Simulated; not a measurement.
# C4H9GaO2: what the fields show

```
atom    x (Å)    y (Å)    z (Å)
  Ga  -0.4480   0.1008  -0.2084
   C   1.4065  -0.7138   0.5306
   C  -0.2852   0.4141  -2.1353
   C  -1.9207  -0.5483   0.9083
   O   0.2388   1.7983   0.6975
   C   1.2737   1.2752   1.0859
   O   2.2744   1.4296   1.6695
   H   2.3663  -0.5504   0.0449
   H   0.9615  -1.5883   0.0151
   H   1.5502  -1.0281   1.5620
   H  -1.0264   1.1460  -2.4640
   H   0.7065   0.7938  -2.3861
   H  -0.4532  -0.5075  -2.6974
   H  -2.2375  -1.5467   0.5974
   H  -1.6248  -0.5924   1.9576
   H  -2.7823   0.1177   0.8224
```

A transition-state structure; geometry: PBE0-D4/def2-TZVP.

The calculation used RKS PBE0-D4/def2-TZVPP.

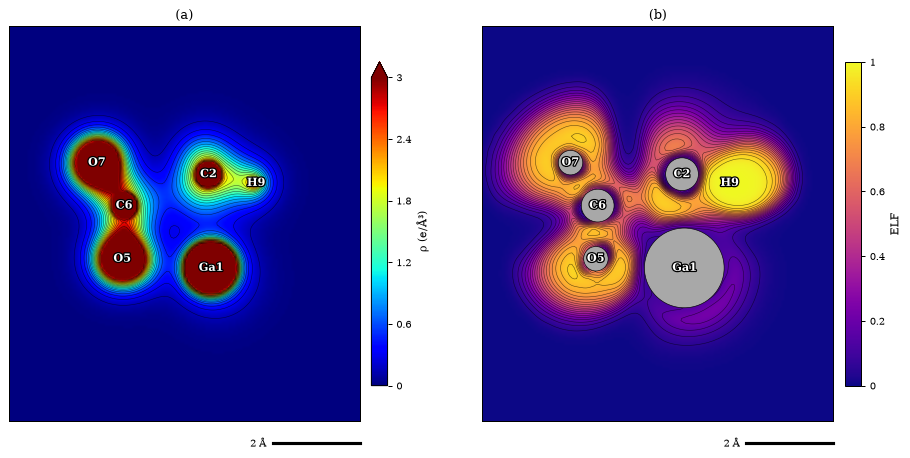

Figure 1. (a) total electron density; (b) ELF on the plane of atoms Ga1, O5 and C6. Grey discs cover the atomic cores in the ELF map.

### Read the bonding off the picture.

- The section cuts through Ga, C, O and H sites.
- C–O (1.17 Å): ρ is about 3.7 e/Å³ halfway; the ELF peaks at about 0.85 between the atoms (a multiple bond).
- Ga–O (2.04 Å): ρ at the midpoint is about 0.49 e/Å³; the ELF peaks at about 0.85 in the valence shell of O, 0.6 Å from its nucleus, and is about 0.20 at the midpoint.
- C–H (1.11 Å): the density is about 1.8 e/Å³ at the midpoint; the ELF climbs to about 1 towards the hydrogen, as it does in any bond to H (a covalent bond by its length).
- C–O (1.22 Å): ρ at the midpoint is about 3.2 e/Å³; the ELF peaks at about 0.85 between the atoms (a multiple bond).
- C–Ga (2.16 Å): the density is about 0.49 e/Å³ at the midpoint; the ELF peaks at about 0.85 in the valence shell of C, 0.8 Å from its nucleus, and is about 0.45 at the midpoint.
- The ELF also peaks beside O5 and O7, away from the bonds: lone-pair regions.

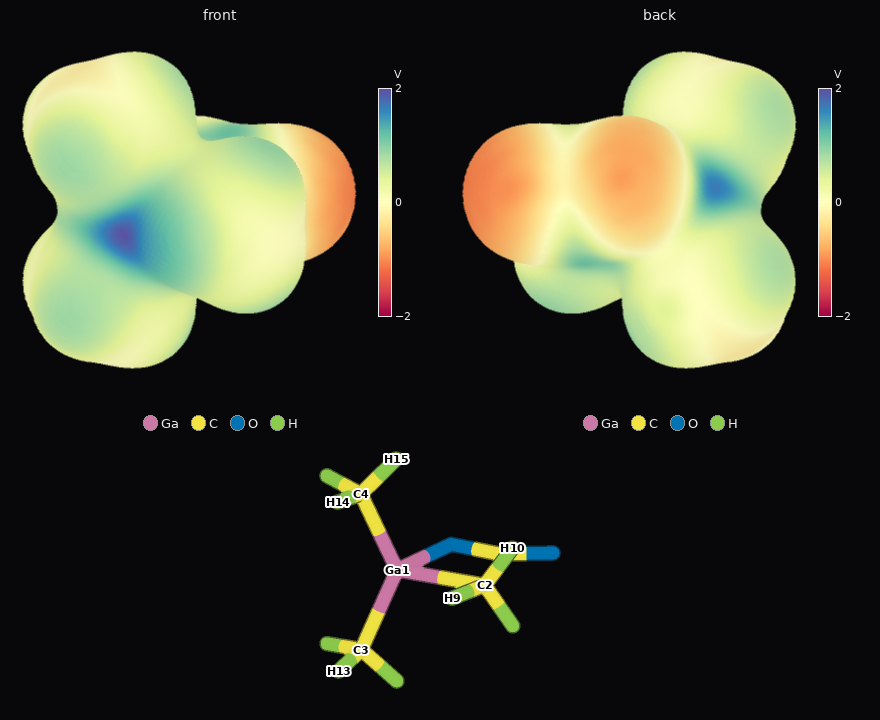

Figure 2. The electrostatic potential painted on the density surface at 0.002 e/bohr³, seen from the front and from behind; red is negative and blue positive. The bare structure is drawn below in the same view.

### Describe the electrostatic potential map.

The most negative region (about −1.1 V) lies over O7, the most positive (about +1.8 V) over Ga1. O7 is a likely acceptor of a hydrogen bond.

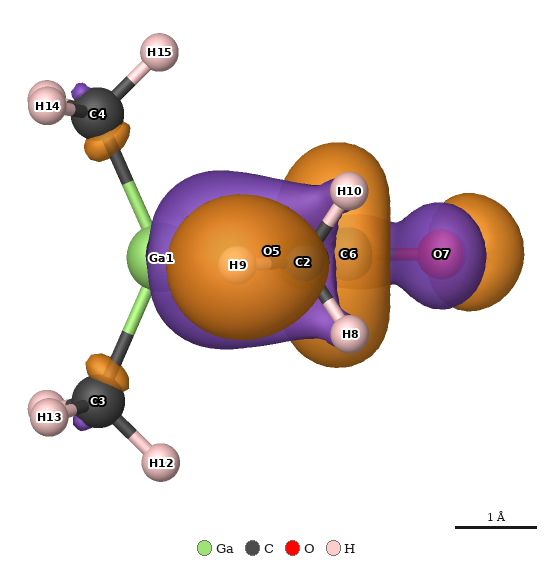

Figure 3. The LUMO at ±0.1 Å⁻³ᐟ² (orange and purple are the two phases), seen across its widest extent.

### What is the character of this orbital?

By Hirshfeld shares it lies mainly on C6 (about 35 %), O7 (about 15 %), C2 (about 15 %), Ga1 (about 10 %), O5 (about 10 %) and H9 (about 10 %). Its energy is −0.54 eV.

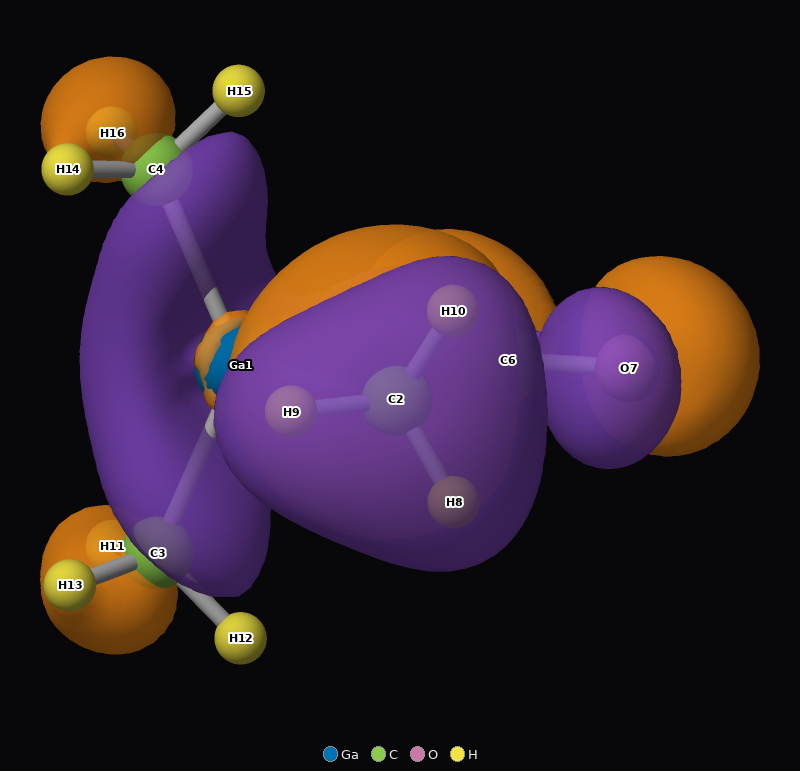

Figure 4. The HOMO at ±0.06 Å⁻³ᐟ² (orange and purple are the two phases), seen at a tilt.

### What is the character of this orbital?

By Hirshfeld shares it lies mainly on C2 (about 35 %), O7 (about 10 %), Ga1 (about 10 %), O5 (about 10 %) and C6 (about 10 %). Its energy is −7.86 eV.

Cost: the PBE0-D4/def2-TZVPP run behind this (16 atoms in its input) needed 5.5 s of wall time on one NVIDIA H100 GPU, with 4 threads of AMD EPYC 7R13. The command was `dft run in.yaml --threads 4 --pin off --events-out ev --progress --plain --max-ram 66560MiB --backend cuda --devices 0, --max-vram 37GiB`. The host and GPU were shared, and the program was a development build.
